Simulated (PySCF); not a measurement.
# Zr(OMe)Cl3: geometry, NMR shifts and electronic excitations

What NMR shifts and electronic excitations should Zr(OMe)Cl3 (`C[O][Zr]([Cl])([Cl])[Cl]`) show?

The runs use PySCF 2.14.0, with density-fitted response routines of our own; the level of theory stands in each step. All values are computed, except where a source is named. Atoms are numbered from 0 throughout.

### 1 Starting geometry

9 atoms, charge 0, multiplicity 1; geometry from: GFN2-xTB. The atoms were then displaced at random by about 0.03 Å, so the start is not that level's minimum.

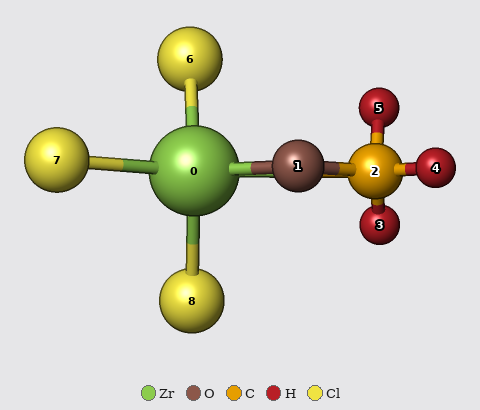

As it starts; zirconium green, oxygen brown, carbon amber, hydrogen red, chlorine yellow, atoms numbered.

### 2 Relaxing the molecule at PBE0-D3(BJ)/def2-SVP

What the job is given:

```
{"job": {"xc": "PBE0", "basis": "def2-SVP", "d3": "d3bj", "grid": 1, "maxiter": 40, "shake": 0.03, "kind": "geom"}, "charge": 0, "multiplicity": 1}
Zr    -0.351690     0.573560    -1.030260
O     -0.374190     0.570790     0.785340
C      0.265400    -0.513830     1.340130
H     -0.020850    -1.451650     1.007200
H      0.228830    -0.471100     2.426620
H      1.385000    -0.453360     1.083680
Cl     1.749550     0.526540    -1.798280
Cl    -1.382200     2.403490    -2.110440
Cl    -1.367120    -1.253890    -1.729640
```

On the command line:

```bash
OMP_NUM_THREADS=1 python probes_run.py task.json out
```

One launch serves the whole session: the jobs run in the order shown.

Output:

```text
step   0  E = -1541.95292317  max force = 0.072424
step   1  E = -1541.97883504  max force = 0.023668
step   2  E = -1541.98157492  max force = 0.010664
step   3  E = -1541.98512290  max force = 0.015349
step   4  E = -1541.98748500  max force = 0.020986
step   5  E = -1541.97753217  max force = 0.030468
step   6  E = -1541.98916278  max force = 0.018207
step   7  E = -1541.98810889  max force = 0.019365
step   8  E = -1541.98919024  max force = 0.015428
step   9  E = -1541.99175273  max force = 0.013409
step  10  E = -1541.99291542  max force = 0.005868
step  11  E = -1541.99338874  max force = 0.007517
step  12  E = -1541.99384863  max force = 0.005390
step  13  E = -1541.99410829  max force = 0.003501
step  14  E = -1541.99417171  max force = 0.003391
step  15  E = -1541.99420705  max force = 0.002061
step  16  E = -1541.99422383  max force = 0.001003
step  17  E = -1541.99424819  max force = 0.000982
step  18  E = -1541.99426973  max force = 0.000571
step  19  E = -1541.99429010  max force = 0.000591
step  20  E = -1541.99430814  max force = 0.000612
step  21  E = -1541.99432403  max force = 0.000628
step  22  E = -1541.99433786  max force = 0.000637
step  23  E = -1541.99434451  max force = 0.000636
step  24  E = -1541.99434795  max force = 0.000635
step  25  E = -1541.99434965  max force = 0.000633
step  26  E = -1541.99435047  max force = 0.000632
step  27  E = -1541.99435024  max force = 0.000632
step  28  E = -1541.99435006  max force = 0.000631
step  29  E = -1541.99434987  max force = 0.000630
step  30  E = -1541.99434969  max force = 0.000630
step  31  E = -1541.99434950  max force = 0.000629
step  32  E = -1541.99434931  max force = 0.000629
step  33  E = -1541.99434912  max force = 0.000628
step  34  E = -1541.99434893  max force = 0.000627
step  35  E = -1541.99434874  max force = 0.000627
step  36  E = -1541.99434855  max force = 0.000626
step  37  E = -1541.99434835  max force = 0.000625
step  38  E = -1541.99434816  max force = 0.000625
step  39  E = -1541.99434796  max force = 0.000624
step  40  E = -1541.99434776  max force = 0.000623
optimisation not converged
```

Run time: 14 min. Hardware: 1 thread of AMD EPYC, shared host; peak memory 0.49 GiB.

The steps of the relaxation: (not every step is listed) (the energy doesn't fall at every step)

| step | energy from step 0 (eV) | largest force component (eV/Å) |
| --- | --- | --- |
| 0 | 0.0000 | 3.7242 |
| 1 | -0.7051 | 1.2171 |
| 2 | -0.7797 | 0.5484 |
| 3 | -0.8762 | 0.7893 |
| 4 | -0.9405 | 1.0791 |
| 5 | -0.6696 | 1.5667 |
| 6 | -0.9861 | 0.9362 |
| 7 | -0.9575 | 0.9958 |
| 8 | -0.9869 | 0.7933 |
| 10 | -1.0882 | 0.3017 |
| 12 | -1.1136 | 0.2772 |
| 14 | -1.1224 | 0.1744 |
| 16 | -1.1238 | 0.0516 |
| 18 | -1.1251 | 0.0294 |
| 20 | -1.1261 | 0.0315 |
| 22 | -1.1270 | 0.0328 |
| 24 | -1.1272 | 0.0327 |
| 26 | -1.1273 | 0.0325 |
| 28 | -1.1273 | 0.0324 |
| 30 | -1.1273 | 0.0324 |
| 32 | -1.1273 | 0.0323 |
| 34 | -1.1273 | 0.0322 |
| 35 | -1.1272 | 0.0322 |
| 36 | -1.1272 | 0.0322 |
| 37 | -1.1272 | 0.0321 |
| 38 | -1.1272 | 0.0321 |
| 39 | -1.1272 | 0.0321 |
| 40 | -1.1272 | 0.0320 |

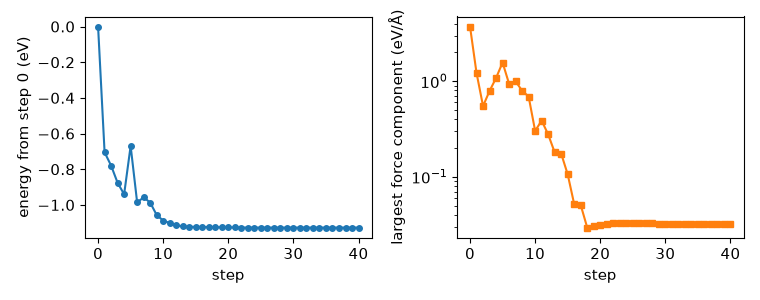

Energy and largest force along the relaxation.

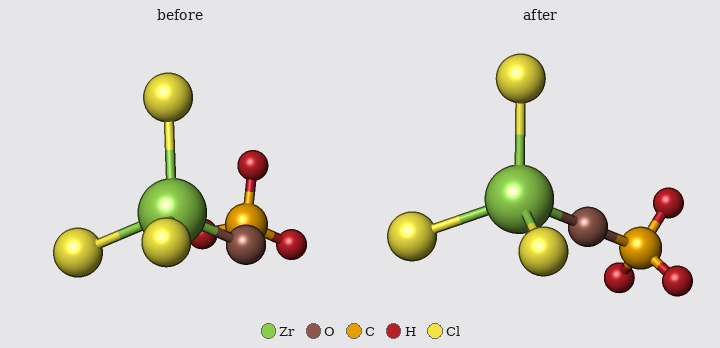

Before and after, at one scale.

Distances of close pairs at the start and the end, largest changes first:

| bond | before (Å) | after (Å) | change (Å) |
| --- | --- | --- | --- |
| Zr0–C2 | 2.680 | 3.264 | +0.584 |
| Zr0–Cl8 | 2.204 | 2.341 | +0.137 |
| Zr0–Cl6 | 2.238 | 2.347 | +0.110 |
| C2–H3 | 1.036 | 1.102 | +0.066 |
| Zr0–O1 | 1.816 | 1.873 | +0.057 |
| C2–H5 | 1.150 | 1.102 | -0.049 |
| Zr0–Cl7 | 2.362 | 2.342 | -0.020 |
| O1–C2 | 1.376 | 1.392 | +0.016 |

The next job starts from the end point, and lists it.

The optimisation stopped before it met its thresholds, so this geometry is not quite a stationary point, and what follows inherits that.

| at the end point | value |
| --- | --- |
| point group (found at 0.08 Å tolerance) | Cs |
| rotational constants (GHz, main isotopes) | 0.974, 0.934, 0.925 |
| dipole moment (D) | 3.54 |

### 3 NMR shieldings: PBE0/def2-TZVP+pcSseg-1

What the job is given:

```
{"job": {"kind": "nmr", "xc": "PBE0", "basis": {"default": "pcSseg-1", "Zr": "def2-TZVP"}}, "charge": 0, "multiplicity": 1}
Zr    -0.044308     0.193625    -1.525379
O      0.041476    -0.090034     0.323696
C      0.091140    -0.243416     1.706234
H     -0.391363    -1.189033     2.000422
H     -0.433419     0.590344     2.200086
H      1.138243    -0.256811     2.047960
Cl     2.134289     0.416736    -2.370348
Cl    -1.291670     2.143171    -1.881622
Cl    -1.111657    -1.634033    -2.526698
```

Level: GIAO PBE0/pcSseg-1 Zr:def2-TZVP NMR shielding, scalar relativity only through core potentials, gas phase.

Output:

```text
coarse grid: 44936 points
cycle   1  E = -1541.7444498488  dE = -4.520e+00  |g| = 1.678e+00  |ddm| = 4.944e+00
cycle   2  E = -1541.2578499084  dE =  4.866e-01  |g| = 2.053e+00  |ddm| = 3.543e+00
cycle   3  E = -1542.4238688441  dE = -1.166e+00  |g| = 2.922e-01  |ddm| = 2.329e+00
cycle   4  E = -1542.4181020307  dE =  5.767e-03  |g| = 3.423e-01  |ddm| = 3.906e-01
cycle   5  E = -1542.4395741436  dE = -2.147e-02  |g| = 7.935e-02  |ddm| = 2.163e-01
cycle   6  E = -1542.4408275534  dE = -1.253e-03  |g| = 1.100e-02  |ddm| = 5.305e-02
cycle   7  E = -1542.4408554395  dE = -2.789e-05  |g| = 3.015e-03  |ddm| = 1.007e-02
cycle   8  E = -1542.4408576077  dE = -2.168e-06  |g| = 8.643e-04  |ddm| = 2.889e-03
final grid: 88176 points
cycle   9  E = -1542.4407266215  dE =  1.768e-07  |g| = 1.328e-03  |ddm| = 2.294e-03
cycle  10  E = -1542.4407254456  dE =  1.176e-06  |g| = 2.429e-03  |ddm| = 3.447e-03
cycle  11  E = -1542.4407270857  dE = -1.640e-06  |g| = 1.953e-04  |ddm| = 2.291e-03
cycle  12  E = -1542.4407270935  dE = -7.816e-09  |g| = 6.948e-05  |ddm| = 1.558e-04
cycle  13  E = -1542.4407270944  dE = -8.770e-10  |g| = 6.363e-06  |ddm| = 3.876e-05
converged SCF energy = -1542.4407270944

GIAO shielding tensors (ppm)
atom      isotropic    diamagn.    paramagn.     s11        s22        s33       span
  0 Zr         nan         nan         nan        nan        nan        nan        nan
  1 O       54.596     400.876    -346.280    -46.145    -44.503    254.436    300.581
  2 C      116.254     242.122    -125.868     82.535     82.814    183.412    100.877
  3 H       26.921      27.519      -0.598     23.748     24.961     32.055      8.307
  4 H       26.856      27.639      -0.783     23.725     24.996     31.849      8.124
  5 H       26.901      27.531      -0.630     23.730     24.969     32.003      8.273
  6 Cl     461.927    1149.323    -687.395     93.423    290.836   1001.523    908.099
  7 Cl     457.758    1149.374    -691.616     84.814    286.883   1001.578    916.764
  8 Cl     457.946    1149.334    -691.387     87.588    287.552    998.700    911.112
```

Run time: 55 s. Hardware: 1 thread of AMD EPYC, shared host; peak memory 1 GiB.

Shifts follow as δ = σ(reference) − σ, with reference shieldings (ppm) from runs at the same level and on the same kind of geometry: 1H TMS 31.27, 13C TMS 184.4, 17O H2O 334.6, 35Cl HCl 943. The references are single molecules in the gas phase, so shifts against H2O, NH3, PH3, H3PO4 or CFCl3 are not on the usual liquid scales and can be off by tens of ppm. Atoms listed in one row are averaged.

| atoms | environment | σ (ppm) | δ (ppm) |
| --- | --- | --- | --- |
| C2 | carbon bonded to O, 3 H | 116.3 | 68.2 |
| H3, H4, H5 | hydrogen on a carbon bonded to O | 26.89 | 4.37 |
| O1 | oxygen bonded to C, Zr | 54.6 | 280.0 |
| Cl6, Cl7, Cl8 | chlorine bonded to Zr | 459 | 484 |

Atoms past Kr carry core potentials, so their printed shieldings have no meaning and are left out of the table.

Charges from the same density, by scheme (e):

| atoms | Mulliken | ESP fit |
| --- | --- | --- |
| Zr0 | 1.24 | 0.80 |
| O1 | -0.65 | -0.23 |
| C2 | -0.01 | -0.18 |
| Cl6, Cl7, Cl8 | -0.32 | -0.24 |

Mulliken charges:

| atom | value (e) |
| --- | --- |
| Zr0 | 1.24 |
| O1 | -0.65 |
| C2 | -0.01 |
| H3 | 0.13 |
| H4 | 0.13 |
| H5 | 0.13 |
| Cl6 | -0.33 |
| Cl7 | -0.32 |
| Cl8 | -0.32 |

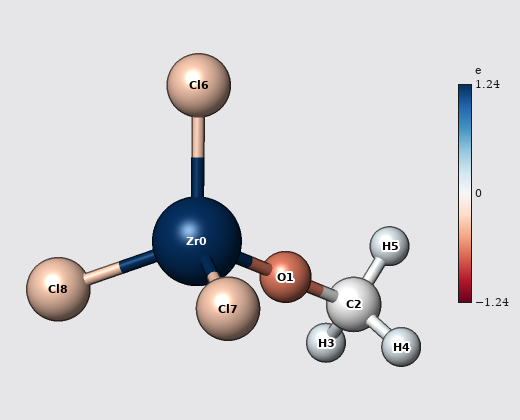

Mulliken charges, as colours on the atoms.

Mayer bond orders: Zr0–O1 1.10, Zr0–Cl6 1.09, Zr0–Cl7 1.09, Zr0–Cl8 1.09, O1–C2 0.87.

With diffuse functions Mulliken charges and Mayer bond orders lose their meaning; the other schemes are steadier.

Orbitals, density, ELF and potential are computed afterwards from the orbital file.

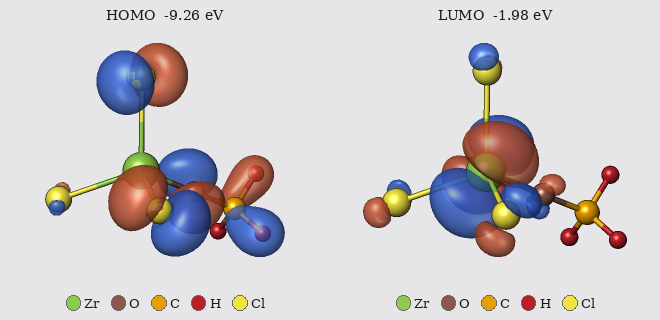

Frontier orbitals at PBE0/def2-TZVP+pcSseg-1; each surface holds 70 % of the orbital's density, blue and red mark the sign.

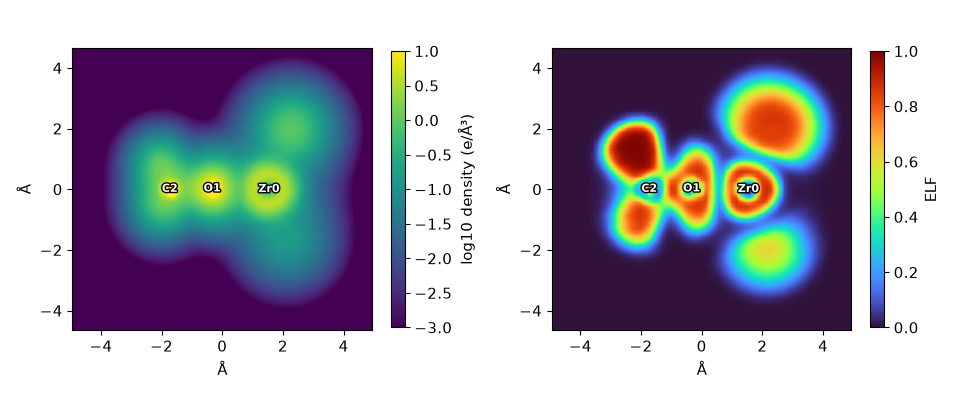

Density (left) and ELF (right) in a plane through or near 3 of the atoms.

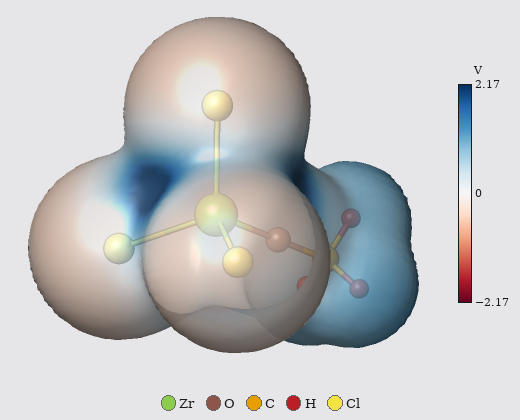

The potential that a unit positive charge feels on the 0.002 e/bohr³ surface, from -0.43 V near Cl6 to 2.17 V near Zr0.

### 4 Excited states and response: CAM-B3LYP/def2-SVPD

Same as in step 3 but for these lines:

```diff
@@ -1,2 +1,2 @@
-{"job": {"kind": "nmr", "xc": "PBE0", "basis": {"default": "pcSseg-1", "Zr": "def2-TZVP"}}, "charge": 0, "multiplicity": 1}
+{"job": {"kind": "uv", "xc": "CAM-B3LYP", "basis": "def2-SVPD", "ip": true, "nstates": 10}, "charge": 0, "multiplicity": 1}
 Zr    -0.044308     0.193625    -1.525379
```

Level: TDDFT CAM-B3LYP/def2-SVPD, vertical, gas phase, core orbitals frozen in the response.

Output:

```text
coarse grid: 44936 points
cycle   1  E = -1542.2521188580  dE = -5.781e+00  |g| = 1.064e+00  |ddm| = 7.840e+00
cycle   2  E = -1542.1857983349  dE =  6.632e-02  |g| = 1.188e+00  |ddm| = 5.002e+00
cycle   3  E = -1542.5477183136  dE = -3.619e-01  |g| = 1.498e-01  |ddm| = 2.578e+00
cycle   4  E = -1542.5496873210  dE = -1.969e-03  |g| = 1.144e-01  |ddm| = 4.631e-01
cycle   5  E = -1542.5522170416  dE = -2.530e-03  |g| = 3.215e-02  |ddm| = 1.731e-01
cycle   6  E = -1542.5524530293  dE = -2.360e-04  |g| = 2.819e-03  |ddm| = 6.647e-02
cycle   7  E = -1542.5524558486  dE = -2.819e-06  |g| = 9.029e-04  |ddm| = 8.601e-03
final grid: 88176 points
cycle   8  E = -1542.5522227715  dE = -2.089e-07  |g| = 9.286e-04  |ddm| = 5.265e-03
cycle   9  E = -1542.5522225641  dE =  2.074e-07  |g| = 1.360e-03  |ddm| = 3.965e-03
cycle  10  E = -1542.5522230069  dE = -4.428e-07  |g| = 1.465e-04  |ddm| = 3.010e-03
cycle  11  E = -1542.5522230122  dE = -5.227e-09  |g| = 5.080e-05  |ddm| = 1.989e-04
cycle  12  E = -1542.5522230130  dE = -8.295e-10  |g| = 2.575e-05  |ddm| = 7.607e-05
converged SCF energy = -1542.5522230130

Static polarisability (au): isotropic 99.522, principal 97.545 98.075 102.945

Singlet excitations
state   eV       nm        f      main configurations
  1   6.0593    204.6   0.00002   H->L 0.32, H-1->L 0.26, H-1->L+1 0.21
  2   6.1329    202.2   0.00010   H->L 0.27, H-1->L 0.26, H->L+1 0.17
  3   6.1447    201.8   0.00020   H-2->L+1 0.31, H-1->L+1 0.23, H->L 0.14
  4   6.3329    195.8   0.01599   H->L+1 0.29, H-1->L 0.21, H-1->L+1 0.20
  5   6.3466    195.4   0.03781   H-2->L 0.73, H-5->L+1 0.08
  6   6.3637    194.8   0.03766   H-2->L+1 0.57, H->L+1 0.10, H-5->L 0.10
  7   6.6068    187.7   0.00006   H-3->L 0.49, H-5->L 0.20, H-4->L 0.15
  8   6.6197    187.3   0.00018   H-4->L+1 0.36, H-4->L 0.23, H-5->L+1 0.20
  9   6.6250    187.1   0.00013   H-3->L+1 0.33, H-5->L 0.13, H-5->L+1 0.13
 10   6.7180    184.6   0.00948   H-3->L+1 0.31, H-4->L 0.23, H-4->L+1 0.18

Triplet excitations (Tamm-Dancoff, eV): 5.8352 5.8455 5.9463 5.9562
Vertical electron affinity (delta-SCF) = 0.4082 eV
```

It took 5.9 min on 1 thread of AMD EPYC, shared host; peak memory 1.1 GiB.

The orbitals next to the gap, with their largest atomic shares:

| orbital | eV | atoms |
| --- | --- | --- |
| HOMO−3 | -11.15 | Cl6 31 %, Cl7 21 %, Cl8 16 % |
| HOMO−2 | -10.62 | Cl7 34 %, Cl6 34 %, Cl8 28 % |
| HOMO−1 | -10.61 | Cl8 37 %, O1 24 %, Cl7 16 % |
| HOMO | -10.61 | Cl6 33 %, O1 23 %, Cl7 21 % |
| LUMO | -0.90 | Zr0 69 %, Cl7 13 %, Cl8 8 % |
| LUMO+1 | -0.88 | Zr0 68 %, Cl6 11 %, Cl8 11 % |
| LUMO+2 | -0.09 | Zr0 59 %, Cl7 10 %, Cl6 8 % |

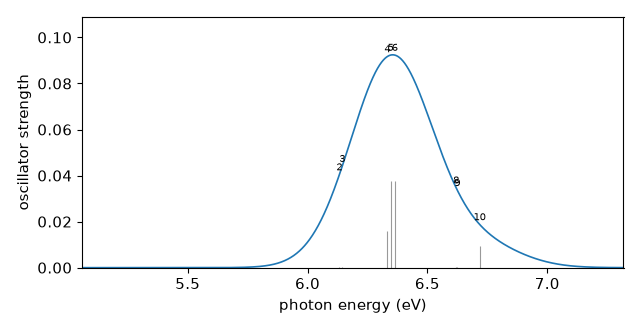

Absorption spectrum from the 10 singlet states computed; above the last one it falls off for lack of states. Lines are broadened to a width of 0.40 eV (Gaussian).

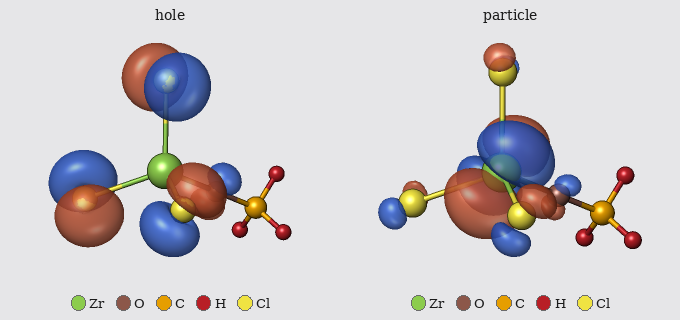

Leading natural transition orbitals of singlet state 5: the electron leaves the hole (left) for the particle orbital (right).

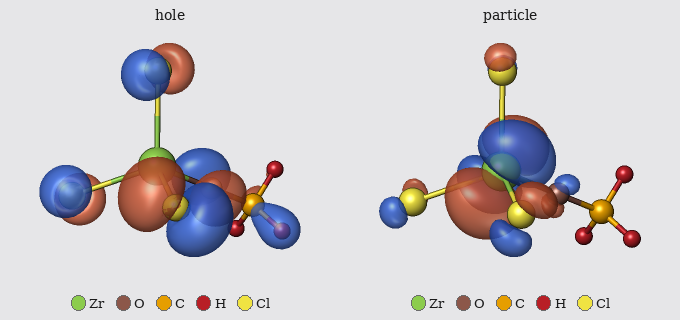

Leading natural transition orbitals of singlet state 1: the electron leaves the hole (left) for the particle orbital (right).

Ground-state properties from the same run:

| property | computed |
| --- | --- |
| dipole moment (D) | 3.52 |
| polarisability (Å³) | 14.75 |
| HOMO–LUMO gap (eV) | 9.71 |
| −ε(HOMO) (eV) | 10.61 |

### 5 Nuclear shieldings: B3LYP/def2-TZVP+pcSseg-1

Same as in step 4 but for these lines:

```diff
@@ -1,2 +1,2 @@
-{"job": {"kind": "uv", "xc": "CAM-B3LYP", "basis": "def2-SVPD", "ip": true, "nstates": 10}, "charge": 0, "multiplicity": 1}
+{"job": {"kind": "nmr", "xc": "B3LYP", "basis": {"default": "pcSseg-1", "Zr": "def2-TZVP"}, "pop": false}, "charge": 0, "multiplicity": 1}
 Zr    -0.044308     0.193625    -1.525379
```

With the program's defaults for keys left out, this is: GIAO B3LYP/pcSseg-1 Zr:def2-TZVP NMR shielding, scalar relativity only through core potentials, gas phase.

Output:

```text
coarse grid: 44936 points
cycle   1  E = -1542.2838633891  dE = -4.376e+00  |g| = 1.843e+00  |ddm| = 4.959e+00
cycle   2  E = -1541.5393218280  dE =  7.445e-01  |g| = 2.388e+00  |ddm| = 4.093e+00
cycle   3  E = -1543.0654099580  dE = -1.526e+00  |g| = 4.666e-01  |ddm| = 2.875e+00
cycle   4  E = -1543.0430507865  dE =  2.236e-02  |g| = 5.772e-01  |ddm| = 6.036e-01
cycle   5  E = -1543.1067858078  dE = -6.374e-02  |g| = 9.104e-02  |ddm| = 3.452e-01
cycle   6  E = -1543.1084908580  dE = -1.705e-03  |g| = 2.055e-02  |ddm| = 7.124e-02
cycle   7  E = -1543.1085891483  dE = -9.829e-05  |g| = 4.377e-03  |ddm| = 1.754e-02
cycle   8  E = -1543.1085935699  dE = -4.422e-06  |g| = 1.411e-03  |ddm| = 5.074e-03
final grid: 88176 points
cycle   9  E = -1543.1084435223  dE =  7.736e-07  |g| = 2.401e-03  |ddm| = 3.455e-03
cycle  10  E = -1543.1084395990  dE =  3.923e-06  |g| = 4.631e-03  |ddm| = 5.830e-03
cycle  11  E = -1543.1084449098  dE = -5.311e-06  |g| = 2.705e-04  |ddm| = 3.887e-03
cycle  12  E = -1543.1084449243  dE = -1.450e-08  |g| = 3.363e-05  |ddm| = 2.235e-04
cycle  13  E = -1543.1084449245  dE = -1.980e-10  |g| = 1.420e-05  |ddm| = 2.919e-05
converged SCF energy = -1543.1084449245

GIAO shielding tensors (ppm)
atom      isotropic    diamagn.    paramagn.     s11        s22        s33       span
  0 Zr         nan         nan         nan        nan        nan        nan        nan
  1 O       47.245     400.890    -353.646    -53.244    -51.478    246.456    299.700
  2 C      110.582     241.243    -130.660     76.570     76.860    178.316    101.746
  3 H       27.012      27.691      -0.679     23.933     25.069     32.036      8.103
  4 H       26.949      27.818      -0.869     23.914     25.096     31.837      7.922
  5 H       26.992      27.703      -0.711     23.915     25.075     31.986      8.072
  6 Cl     436.517    1149.780    -713.263     59.426    259.457    990.667    931.241
  7 Cl     432.567    1149.835    -717.268     51.072    255.844    990.785    939.713
  8 Cl     432.763    1149.793    -717.029     54.156    256.369    987.765    933.610
```

Wall time 38 s (1 thread of AMD EPYC, shared host); peak memory 0.99 GiB.

In short: δ C2 68.7, O1 286.8, Cl6 497, H3 4.40 ppm (means over like atoms).

### 6 Side by side: NMR shifts

Shifts (ppm), means over like atoms, with basis size and wall time:

| run | C2 | H3 | O1 | Cl6 | functions | time |
| --- | --- | --- | --- | --- | --- | --- |
| PBE0/def2-TZVP+pcSseg-1 | 68.2 | 4.37 | 280.0 | 484 | 161 | 55 s |
| B3LYP/def2-TZVP+pcSseg-1 | 68.7 | 4.40 | 286.8 | 497 | 161 | 38 s |

### 7 What came out

| quantity | value |
| --- | --- |
| point group | Cs |
| rotational constants (main isotopes) | 0.97, 0.93, 0.92 GHz |
| 13C shifts against TMS (PBE0/def2-TZVP+pcSseg-1) | 68.2 ppm |
| 1H shifts against TMS (PBE0/def2-TZVP+pcSseg-1, means over atoms taken as alike) | 4.37 ppm |
| 17O shifts against H2O (PBE0/def2-TZVP+pcSseg-1) | 280.0 ppm |
| 35Cl shifts against HCl (PBE0/def2-TZVP+pcSseg-1, means over atoms taken as alike) | 484 ppm |
| surface potential, least and greatest | -0.43 V and 2.17 V |
| lowest singlet (CAM-B3LYP/def2-SVPD) | 6.06 eV (205 nm), f = 0.000 |
| brightest single state of those computed | state 5, 6.35 eV, f = 0.038 |
| lowest triplet | 5.84 eV |
| vertical electron affinity (ΔSCF) | 0.41 eV |
| range of the shift of Cl6 | 484 to 497 ppm |

What this shows: The start was shaken at random, so part of the energy gained undoes that. The optimisation took 40 steps and gained 1.127 eV; among the close pairs (by a distance rule), Zr0–C2 changed most, from 2.680 to 3.264 Å. At PBE0/def2-TZVP+pcSseg-1: The widest tensor belongs to Cl6, Cl7, Cl8: span 912 ppm, with a paramagnetic part of -690 ppm. By nearest atom (PBE0/def2-TZVP+pcSseg-1), the HOMO sits on Cl7 31 %; O1 29 % and the LUMO on Zr0 70 %; Cl7 11 %. The lowest singlet, at 6.06 eV, is HOMO→LUMO 0.32, HOMO−1→LUMO 0.26 and is dark; of the 10 states computed, the strongest absorption comes from states 4 to 6 together at 6.35 eV. The lowest triplet lies 0.22 eV below the lowest singlet (triplets in Tamm-Dancoff, singlets in full TDDFT). In ppm, Cl6 (with its like atoms) moves most: its shift spreads over 12 ppm, from 484 (PBE0/def2-TZVP+pcSseg-1) to 497 (B3LYP/def2-TZVP+pcSseg-1). Spin-orbit coupling is left out, which matters for shieldings and couplings at and beside the heavy atoms.
